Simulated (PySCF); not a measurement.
```xyz
19

C    -0.5978    2.3121   -0.5020
N     0.2330    1.5751   -0.8289
B     0.7947    0.1393   -0.6580
C     1.9089    0.2811    0.4882
C     2.1859   -0.6457    1.3895
N    -0.4381   -0.6119   -0.2737
C    -1.1521   -0.1785    0.8788
C    -1.3145   -1.0724   -1.3211
H    -1.3024    3.0622   -0.2783
H     1.2410   -0.1890   -1.7064
H     2.5106    1.1857    0.4878
H     2.9772   -0.5387    2.1183
H     1.6315   -1.5697    1.4303
H    -1.9338   -0.8910    1.1463
H    -0.4671   -0.0582    1.7156
H    -1.6458    0.8134    0.7028
H    -1.9675   -0.2718   -1.7052
H    -0.7192   -1.4565   -2.1453
H    -1.9545   -1.8760   -0.9462
```

Geometry: GFN2-xTB.

Theory: PBE0/pcSseg-1, SCF density, gas phase, non-relativistic (PySCF).

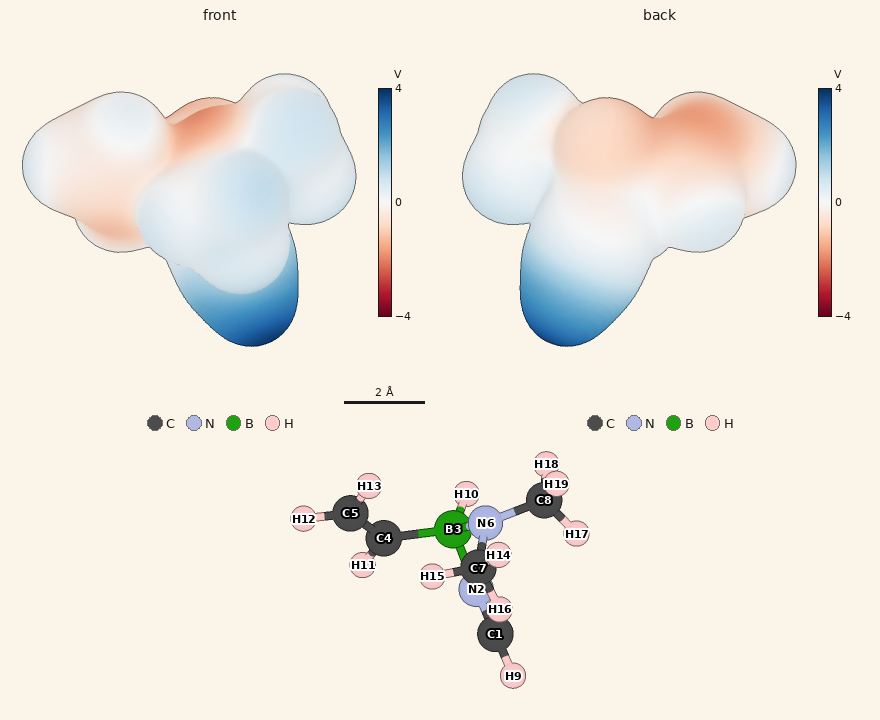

C5H11BN2. The molecular electrostatic potential painted on the density surface at 0.004 e/bohr³, seen from the front and from behind; the colour scale runs from red (negative) to blue (positive). The bare structure is drawn below in the same view.

### Describe the electrostatic potential map.

The most negative region (about −1.7 V, or −39 kcal/mol for a unit charge) lies over N6, the most positive (about +3.7 V, or +85 kcal/mol for a unit charge) over H9. N6 is a likely acceptor of a hydrogen bond.

Timing: the PBE0/pcSseg-1 NMR shielding run behind this (19 atoms in its input) took 47 s on one thread of Arm Neoverse V1, with a peak memory of 0.9 GiB. The host was shared, so the time is rough.
